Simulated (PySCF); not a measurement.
# C₃H₉In, SMILES `C[In](C)C`: electronic structure

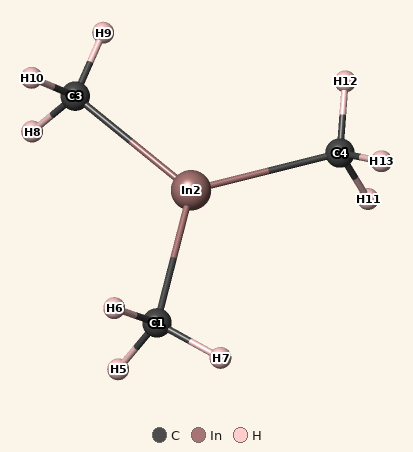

The molecule, with its atoms numbered as below. No frequency check shows the geometry to be a minimum.

Cartesian coordinates (Å):

```
C1       0.4742    2.1893   -0.0022
In2     -0.0019   -0.0025    0.0015
C3       1.6721   -1.4961   -0.0022
C4      -2.1393   -0.6837   -0.0017
H5       0.9875    2.4574   -0.9254
H6       1.1272    2.4310    0.8362
H7      -0.4384    2.7783    0.0777
H8       2.2480   -1.4056   -0.9229
H9       1.2805   -2.5096    0.0716
H10      2.3382   -1.3099    0.8398
H11     -2.5899   -0.4800   -0.9728
H12     -2.1997   -1.7526    0.1977
H13     -2.7030   -0.1455    0.7597
```

Part 1: Bonding charge

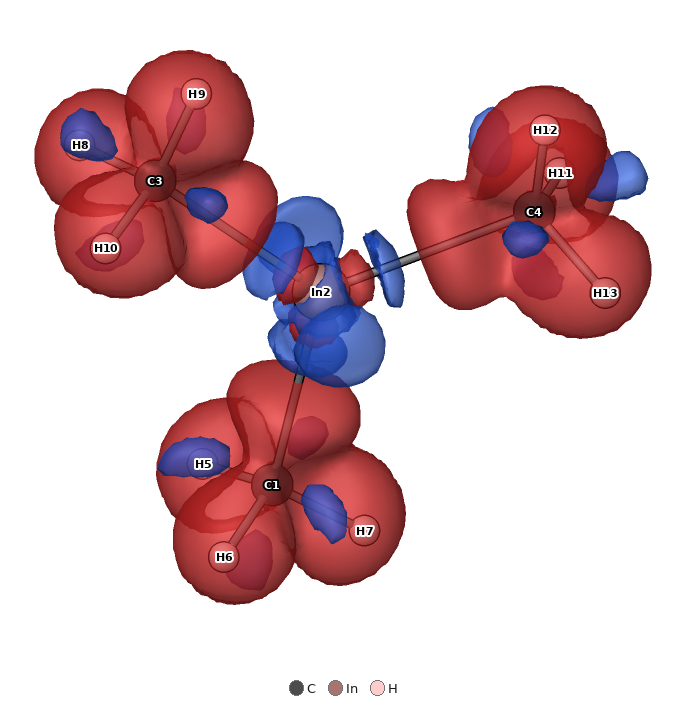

Deformation density (molecule less spherical, spin-averaged free atoms at the same positions), surfaces at ±0.05 e/Å³; red: gain, blue: loss.

Method: CAM-B3LYP/def2-SVP; geometry: GFN2-xTB; program: PySCF. Core potentials replace the inner electrons of In; spin–orbit coupling isn't included.

**Describe the bonding that the map shows.**

The five largest and four smallest: C3–H9: +0.66 e/Å³ at the bond critical point (bond length 1.09 Å, Mayer order 1.0). C4–H12: +0.66 e/Å³ at the bond critical point (bond length 1.09 Å, Mayer order 1.0). C1–H7: +0.66 e/Å³ at the bond critical point (bond length 1.09 Å, Mayer order 1.0). C4–H13: +0.65 e/Å³ at the bond critical point (bond length 1.09 Å, Mayer order 1.0). C3–H10: +0.65 e/Å³ at the bond critical point (bond length 1.09 Å, Mayer order 1.0). C4–H11: +0.65 e/Å³ at the bond critical point (bond length 1.09 Å, Mayer order 1.0). In2–C4: +0.10 e/Å³ at the bond critical point (bond length 2.24 Å, Mayer order 0.9). In2–C3: +0.10 e/Å³ at the bond critical point (bond length 2.24 Å, Mayer order 0.9). C1–In2: +0.10 e/Å³ at the bond critical point (bond length 2.24 Å, Mayer order 0.9). In all, 2.7 electrons gather in the regions of gain relative to the promolecule. A small or negative value marks a very polar bond, one between electron-rich atoms, whose free-atom densities already overlap strongly, a long bond to a heavier atom, or a closed-shell contact such as a hydrogen bond.

Part 2: Bond critical points

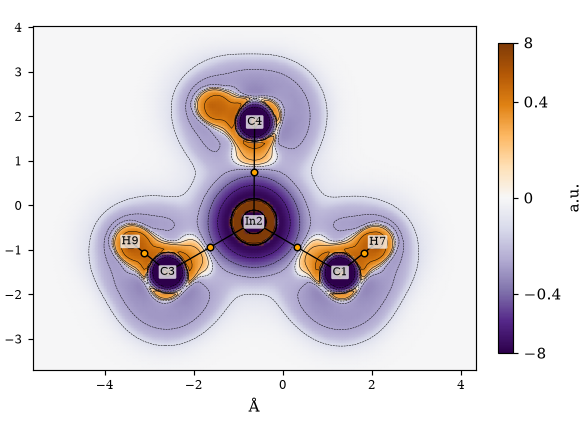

Negative Laplacian of the density (−∇²ρ) in the plane of C1, In2, C3, C4, H7 and H9 (orange positive, purple negative, colour scale in a.u., logarithmic beyond ±0.04), with bond paths and bond critical points (dots).

**At which bond critical points in this plane is charge locally concentrated, and at which depleted?**

Concentrated (∇²ρ < 0): C3–H9 (−0.98 a.u.); C1–H7 (−0.98 a.u.). Depleted (∇²ρ > 0): In2–C4 (+0.16 a.u., H = −0.025); C1–In2 (+0.16 a.u., H = −0.025); In2–C3 (+0.16 a.u., H = −0.025).

**Where along C3–H9 does the critical point lie?**

0.69 Å from C3 and 0.40 Å from H9.

Part 3: Local ionisation energy

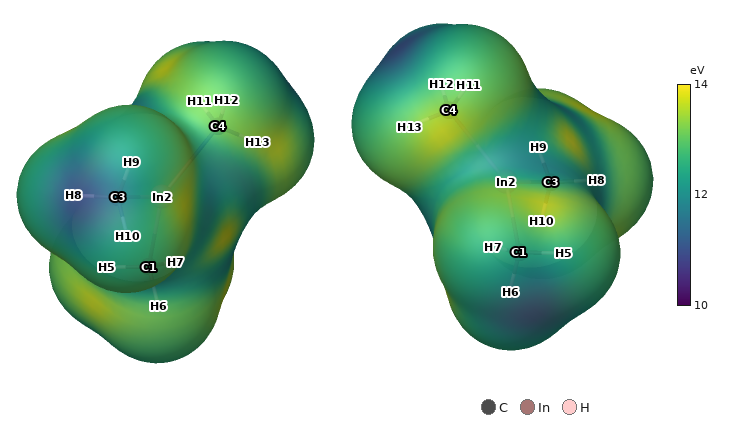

Average local ionisation energy on the surface of electron density 0.001 a.u. (back view left, front view right).

**Locate the minima of the map.**

The lowest value is 10.9 eV, near H5 (1.81 Å), H7 (1.90 Å), H6 (1.96 Å) and C1 (1.96 Å). Further minima include 11.0 eV, near H11 (1.81 Å), H12 (1.88 Å), C4 (1.96 Å) and H13 (1.97 Å); 11.8 eV, off the In2–C3 bond (2.3 to 2.4 Å from its atoms); 11.9 eV, off the C1–H7 bond (2.1 to 2.2 Å from its atoms). For comparison, the highest occupied orbital lies at −8.1 eV.

**What volume does the surface enclose, and what is the dipole moment?**

About 136 Å³; the dipole moment is 0.0 D.

Part 4: In an electric field

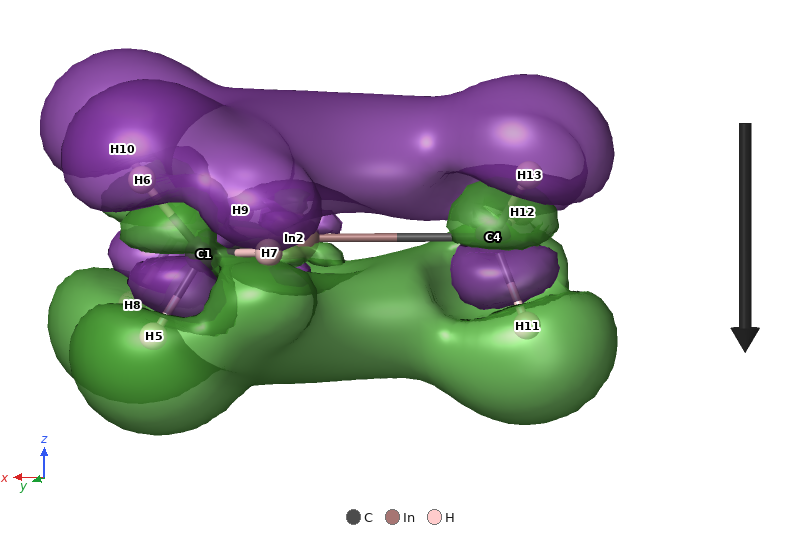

Change of the electron density in a uniform field of 0.26 V/Å along −z (arrow), surfaces at ±0.001 e/Å³ (purple: gain, green: loss).

Method: ωB97X/def2-SVPD; geometry: GFN2-xTB; program: PySCF. Core potentials replace the inner electrons of In; spin–orbit coupling isn't included.

The field was applied in both directions; the picture shows the one opposite to the script's first.

**How large is the response?**

The induced dipole is 0.74 D (along the field); α along this axis, from the fields in both directions, is 58 bohr³ (8.6 Å³).

The PySCF runs shown took 12 s and 35 s on 1 thread of Intel(R) Xeon(R) Platinum 8488C (Sapphire Rapids) (shared host).
